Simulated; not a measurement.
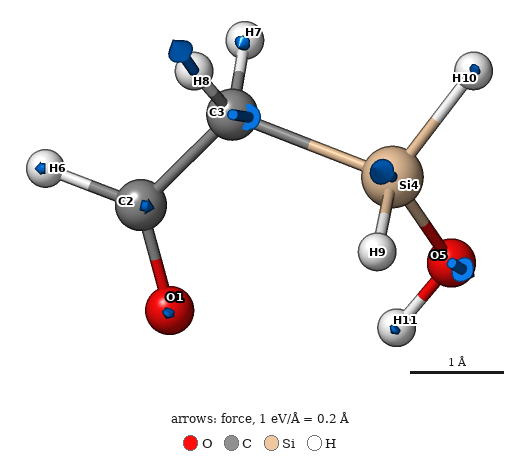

Starting geometry of C2H6O2Si (coarse preliminary run) with the computed forces as blue arrows. The picture is a ball-and-stick view, seen from a free direction.

The start comes from a force field.

These are results of an electronic-structure code, RKS PBE-D4/def2-SVP, not measurements. (force threshold 0.03 eV/Å; at most 200 steps)

Is this structure relaxed? If not, where do the atoms go?

It isn't relaxed: the largest force vector, on C3, is 3.61 eV/Å. The final displacements have little in common with the starting forces (cosine between the two patterns 0.07). After 13 accepted moves (15 points after the start) the energy has fallen by 9.48 kcal/mol. The largest force component goes from 3.4 to 0.026 eV/Å. The line search rejected the trial steps at points 4, 11 of the run, counted from 0. The largest move after the best rigid fit is that of H6, 0.80 Å. Largest moves by element: H 0.80 Å, O 0.57 Å, Si 0.17 Å, C 0.13 Å. Some distances before and after: C3–H8 1.031 → 1.107 Å, Si4–O5 1.604 → 1.671 Å, C3–Si4 1.883 → 1.927 Å, C3–H7 1.146 → 1.112 Å. Among the angles between lasting bonds that change: C3–Si4–O5 115.9° → 105.7°, C2–C3–Si4 116.1° → 108.6°, Si4–O5–H11 114.0° → 109.0°. Among other motions, groups turn about C2–C3 by about 50°, Si4–O5 by about 25°. Cost: 16 s on 4 threads of Arm Neoverse V2, on a shared host.
